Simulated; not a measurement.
Consider Au(111).

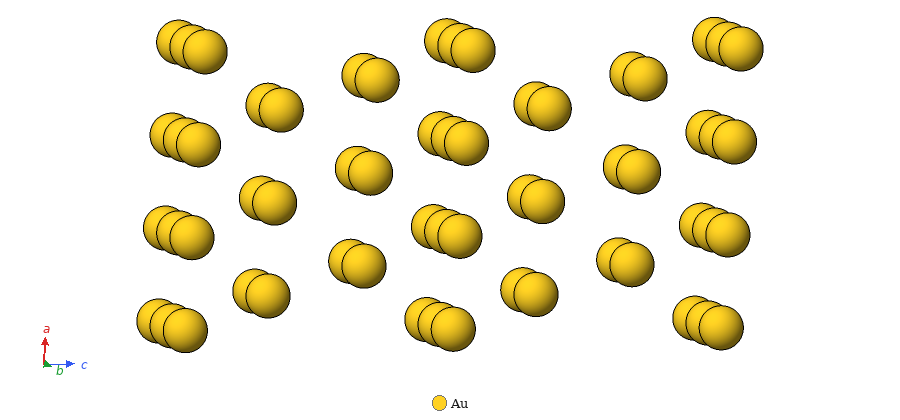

The structure (gold yellow). 3×2×1 cells are drawn. Some periodic images of atoms are drawn too.

The cell holds 7 atoms: 7 Au. Cell: a = 2.885 Å, b = 2.885 Å, c = 32.134 Å, α = 90.0°, β = 90.0°, γ = 60.0°. Vacuum lies along c.

```xyz
7
Lattice="2.8850 0.0000 0.0000 1.4425 2.4985 0.0000 0.0000 0.0000 32.1335" Properties=species:S:1:pos:R:3
Au    0.0000    0.0000    9.0000
Au    1.4425    0.8328   11.3556
Au    2.8850    1.6657   13.7112
Au    0.0000    0.0000   16.0668
Au    1.4425    0.8328   18.4224
Au    2.8850    1.6657   20.7779
Au    0.0000    0.0000   23.1335
```

Method: plane-wave DFT, PBE, built-in PAW. Run with cutoff 420 eV, 24×24×1 k-mesh, Fermi-Dirac occupations, smearing width 0.1 eV, metal Au, face 111, 7 layers. The atoms are held at bulk positions with the tabulated experimental lattice constant.

Running mean over 2.356 Å of the planar mean; the ramp of the sawtooth is left out.

What does the calculation give for the electron's electrostatic potential energy less the Fermi level against z?

In the vacuum the potential turns flat, and its height over the Fermi level, 5.14 eV, is the work function of the face beside that plateau.

Table of electron's electrostatic potential energy less the Fermi level by z:

| z (Å) | electron's electrostatic potential energy less the Fermi level (eV) |
| --- | --- |
| 5.0 | 5.14 |
| 7.5 | 1.12 |
| 10.0 | -8.61 |
| 12.5 | -8.77 |
| 15.0 | -8.80 |
| 17.5 | -8.79 |
| 20.0 | -8.77 |
| 22.5 | -8.54 |
| 25.0 | 3.57 |
| 27.5 | 5.14 |

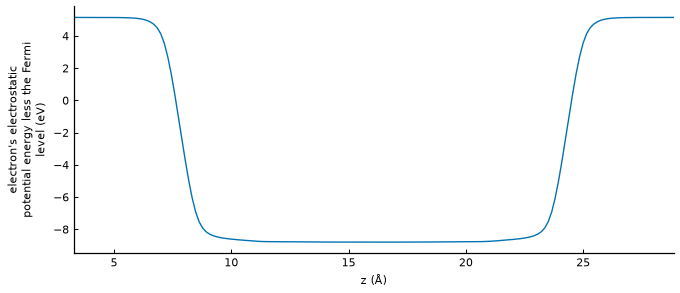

Electron's electrostatic potential energy less the Fermi level, plotted against z.

Measured cost of this study's runs, whether or not they are used above (PBE, Au, 7 atoms, k-mesh 24×24×1, cutoff 420 eV), all on 4 threads of Intel Xeon Platinum 8488C (Sapphire Rapids), shared host:

| run | runs | wall time |
| --- | --- | --- |
| SCF | 8 | 25 to 39 s each |
| SCF (altered settings) | 2 | 26 s to 2.3 min each |

[Logs are printed without paths, hosts, clocks, repeated set-up lines and the standing remarks that a program may print on its own settings, such as how far it seeks lower states.]

[Hosts, paths, dates, database ids (printed as entryN), source tags and the programs' standing remarks are cut or masked in the printed files.]

[Maps of the electrostatic potential energy from the program leave out the sawtooth potential of an applied field or a dipole correction, so their vacuum need not be flat; planar profiles and work functions include it.]
